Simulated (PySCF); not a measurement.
# C₄HClO₂S: what the fields show

```yaml
atoms:
  - { symbol: O, position_ang: [-0.7047, -1.5801, 0.0370] }
  - { symbol: C, position_ang: [-1.3198, -0.5648, -0.1541] }
  - { symbol: C, position_ang: [-0.6186, 0.7761, -0.1732] }
  - { symbol: O, position_ang: [-1.1893, 1.8275, -0.3607] }
  - { symbol: C, position_ang: [0.7928, 0.5677, 0.0659] }
  - { symbol: Cl, position_ang: [1.8270, 1.9648, 0.0985] }
  - { symbol: C, position_ang: [1.3340, -0.6317, 0.2621] }
  - { symbol: S, position_ang: [2.2974, -1.8149, 0.5198] }
  - { symbol: H, position_ang: [-2.4052, -0.5386, -0.3205] }
```

Geometry: GFN2-xTB.

The calculation used PBE0/pcSseg-1, SCF density, gas phase, non-relativistic in PySCF 2.14.0.

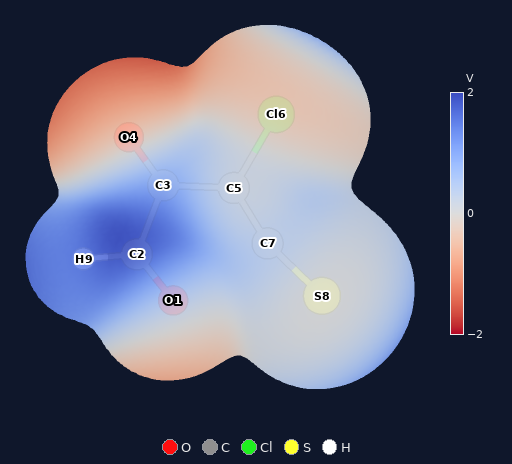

Figure 1. The electrostatic potential painted on the density surface at 0.002 e/bohr³, seen across its widest extent; red is negative and blue positive.

Question: Where is the surface potential most negative and most positive?

Answer: The most negative region (about −1.5 V, or −35 kcal/mol for a unit charge) lies over O4, the most positive (about +1.9 V, or +44 kcal/mol for a unit charge) over the π face of C2. Cl6 shows a σ-hole: about +0.8 V, or +18 kcal/mol for a unit charge at the tip opposite its bond, against about −0.4 V, or −9 kcal/mol for a unit charge on its flanks. O4 is a likely acceptor of a hydrogen bond.

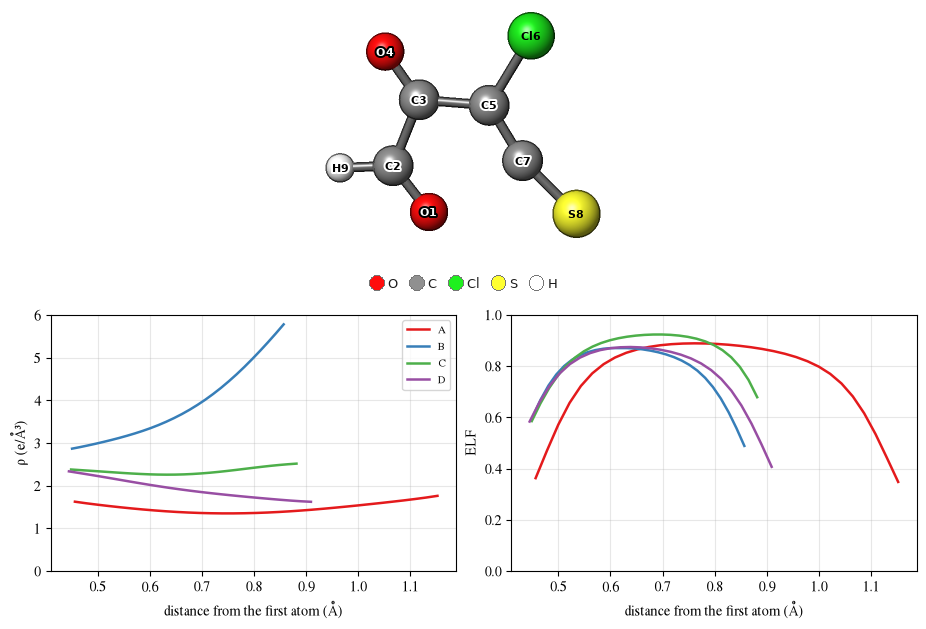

Figure 2. Electron density and ELF along straight lines between neighbouring atoms. The curves leave out the atomic cores. The structure is drawn too.

Question: Which curve belongs to which contact (C–C, C–Cl, C–O and C–S)? The first atom named is at distance zero.

Answer: Curve A: C–Cl (1.74 Å): ρ is about 1.4 e/Å³ halfway; the ELF peaks at about 0.90 between the atoms, as expected for localised, covalent bonding. Curve B: C–O (1.20 Å): the density is about 3.4 e/Å³ at the midpoint; the ELF peaks at about 0.85 between the atoms (a multiple bond). Curve C: C–C (1.33 Å): the density is about 2.3 e/Å³ at the midpoint; the ELF peaks at about 0.90 between the atoms: a short, multiple covalent bond. Curve D: C–S (1.55 Å): ρ at the midpoint is about 1.8 e/Å³; the ELF peaks at about 0.85 between the atoms, as expected for localised, covalent bonding.

Timing: the PBE0/pcSseg-1 NMR shielding run behind this (9 atoms in its input) took 42 s of wall time on one thread of Arm Neoverse N1, with a peak memory of 0.71 GiB. The host was shared with other jobs.
